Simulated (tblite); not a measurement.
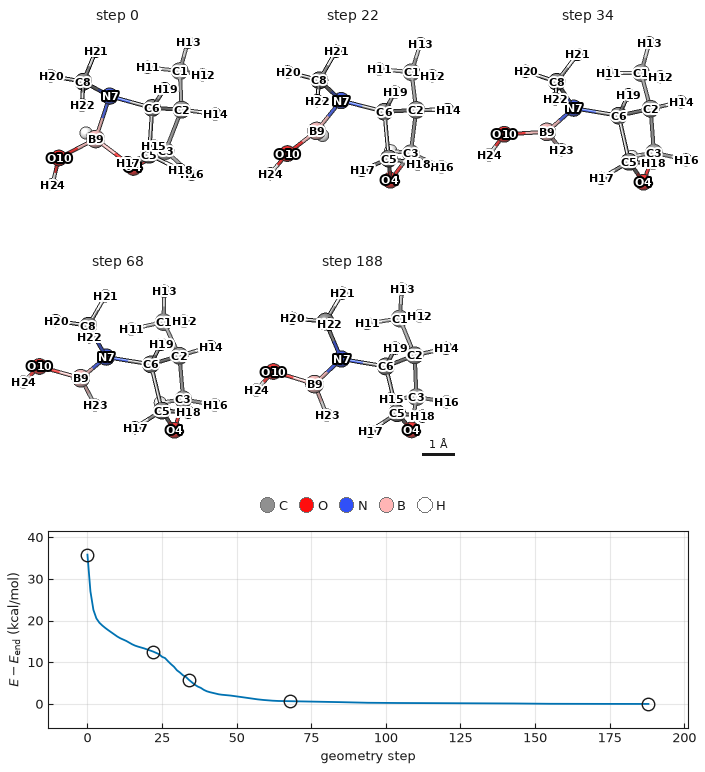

Frames of a relaxation of C6H14BNO2, marked on the history of the run. Style: ball-and-stick. Shown at a tilt.

Computed with GFN2-xTB geometry optimisation, gas phase in tblite 0.8.0. 

Describe the path.

Answer. The energy falls by 35.8 kcal/mol in 188 geometry steps. The atom that moves furthest after the best rigid fit is H24 (1.76 Å). By element the largest moves are H 1.76 Å, O 1.46 Å, N 0.63 Å, C 0.57 Å, B 0.54 Å. Among the contacts that change: O4–B9 1.501 → 3.400 Å, C3–B9 2.374 → 3.397 Å, C5–B9 2.241 → 3.028 Å, N7–B9 1.570 → 1.402 Å. Bonds break: O4–B9 (1.50 → 3.40 Å). Among the angles between lasting bonds that change: C6–N7–B9 99.8° → 125.6°, O10–B9–H23 108.6° → 121.2°, N7–B9–H23 109.0° → 121.2°. Groups turn about C3–O4 by about 50°, O4–C5 by about 50°, C5–C6 by about 35°. From step 0 to 22: O4 moves most (0.81 Å), energy −23.2 kcal/mol. From step 22 to 34: O10 moves most (0.91 Å), energy −6.78 kcal/mol. From step 34 to 68: H24 moves most (0.76 Å), energy −5.14 kcal/mol. From step 68 to 188: H21 moves most (0.50 Å), energy −0.65 kcal/mol.

```tsv
step	E − E(0), kcal/mol
0	0.00
1	-8.80
2	-13.25
3	-15.30
4	-16.33
5	-17.01
6	-17.60
7	-18.13
8	-18.63
9	-19.14
10	-19.64
19	-22.49
29	-26.90
38	-31.97
47	-33.73
57	-34.71
66	-35.14
76	-35.25
85	-35.39
94	-35.54
104	-35.59
113	-35.61
122	-35.63
132	-35.67
141	-35.69
151	-35.76
160	-35.79
169	-35.80
179	-35.81
188	-35.82
```

Cost: the GFN2-xTB geometry optimisation behind this (24 atoms in its input) needed 1.4 s (wall time) on one thread of Intel Xeon 6975P-C, with a peak memory of 0.18 GiB. The host was shared with other jobs, which can slow a run.
